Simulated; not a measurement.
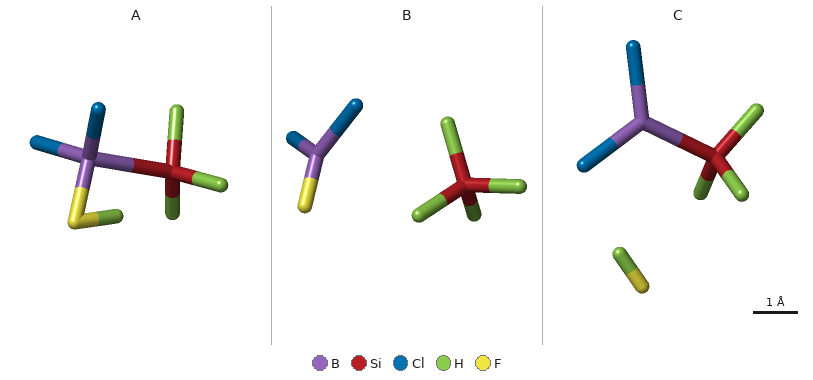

Three geometries of BSiH4Cl2F: a saddle point and the two relaxed ends that it joins, in shuffled order. Style: stick. Shown at a tilt. Sticks join atoms that are closer than about 1.2 times the sum of their covalent radii (a little more with hydrogen).

Stationary points at PBE0-D4/def2-TZVP, single-point energies with CCSD(T)/CBS (def2-TZVPP where no basis is named). The energies are electronic, without zero-point or thermal terms, and both ends are the relaxed geometries reached downhill from the saddle, with any fragments still in contact. CCSD(T)/CBS stands for a frozen-core estimate: MP2 correlation extrapolated from def2-TZVPP and def2-QZVPP, CCSD(T) minus MP2 from the smaller set.

Which frame is the transition state, what reaction does it lead through, and what barrier is to be expected?

Frame A is the saddle point. Counted by bonded pieces, C holds HF + SiBH₃Cl₂ and B holds BCl₂F + SiH₄. From C over the saddle to B, bonds form: B–F (3.80 → 1.64 → 1.31 Å), H–Si (3.27 → 1.94 → 1.49 Å). Bonds break: B–Si (2.02 → 2.18 → 3.88 Å), F–H (0.93 → 1.11 → 3.01 Å). The saddle has one imaginary mode, 1080i cm⁻¹. The end B keeps a soft imaginary mode of 29i cm⁻¹, so it isn't quite a minimum. With CCSD(T)/CBS the barrier is 1.26 eV from C and 2.69 eV from B, and B lies 1.43 eV below C.

Run times: 3 of the runs behind this (PBE0-D4/def2-TZVP vibrational analysis; inputs of 9 atoms) needed 92 to 98 s of wall time each, on 4 threads of Arm Neoverse V2. Launch command: `dft run in.yaml --threads 4 --pin off --events-out ev --progress --plain --max-ram 9574MiB`. The hosts were shared, so the times are rough. The program was a development build.
